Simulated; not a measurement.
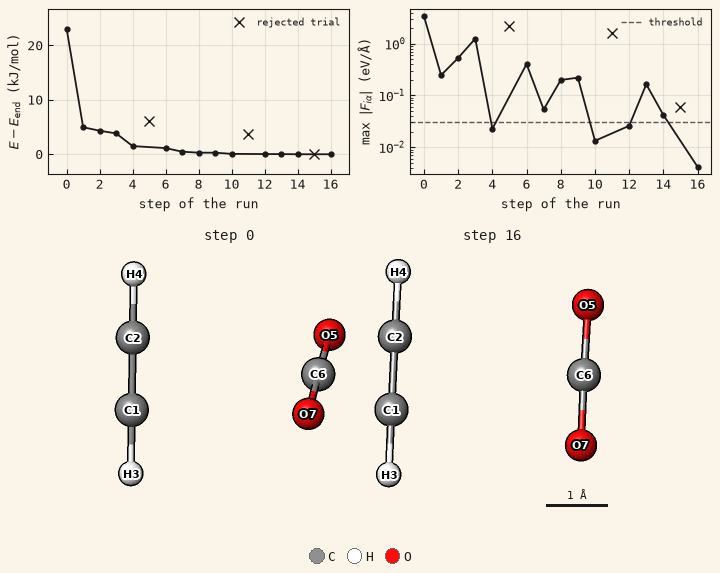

First and last geometry of a relaxation of C3H2O2 (coarse preliminary run), with the history of the run. The picture is a ball-and-stick view, seen at a tilt.

All numbers below come from RKS PBE-D4/def2-SVP. (force threshold 0.03 eV/Å; at most 250 steps)

### Did the run converge, and what did it change?

It converged. The largest move after the best rigid fit is that of O7, 0.88 Å. By element the largest moves are O 0.88 Å, H 0.51 Å, C 0.19 Å. Some distances before and after: C1–H3 1.050 → 1.082 Å, C6–O7 1.144 → 1.174 Å, C1–C2 1.194 → 1.220 Å. Over 13 accepted moves (16 points after the start) the energy falls by 23.1 kJ/mol. Largest force component: 3.4 eV/Å at the start, 0.0042 eV/Å at the end. The line search rejected the trial steps at points 5, 11, 15 of the run, counted from 0. The forces were under the threshold at step 4 (counted from 0), but the run went on from there. The run took 9.5 s on 4 threads of Intel Xeon Platinum 8488C, on a shared host.

Limits of the set-up: the start holds two separate molecules, 3.1 Å apart at their closest, whose relative position is a soft coordinate.
